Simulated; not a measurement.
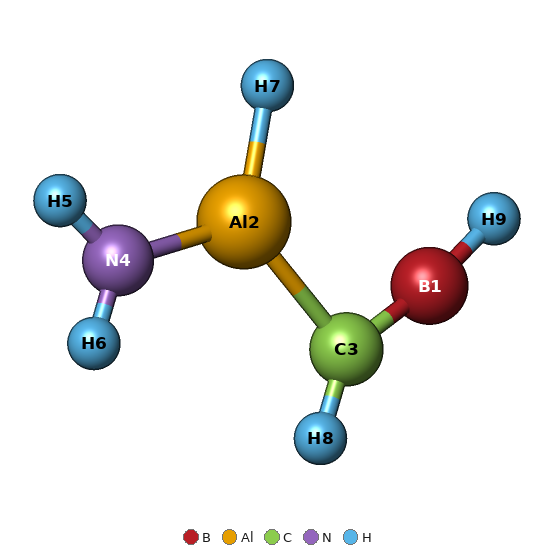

Atoms carry their numbers in the input. The computed structure is the end point of a PBE0-D4/def2-TZVP optimisation. No frequency run is at hand to confirm it as a minimum.

> Describe the coordination of atom 2.

Al2 has 3 neighbours (C3 at 1.94, N4 at 1.77, H7 at 1.58 Å); the arrangement is trigonal planar.

> Describe the coordination of atom 4.

N4 has 3 neighbours (Al2 at 1.77, H5 at 1.01, H6 at 1.01 Å); the arrangement is trigonal planar.

> How are the neighbours of atom 3 arranged?

C3 has 3 neighbours (B1 at 1.35, Al2 at 1.94, H8 at 1.08 Å); the arrangement is trigonal planar.

> What is the dihedral angle N4–Al2–C3–B1?

180° in size, that is anti.

The PBE0-D4/def2-TZVP run behind this (9 atoms in its input) took 9 s (wall time) on 2 threads of AMD EPYC 9R45. The host was shared, and the program was a development build.
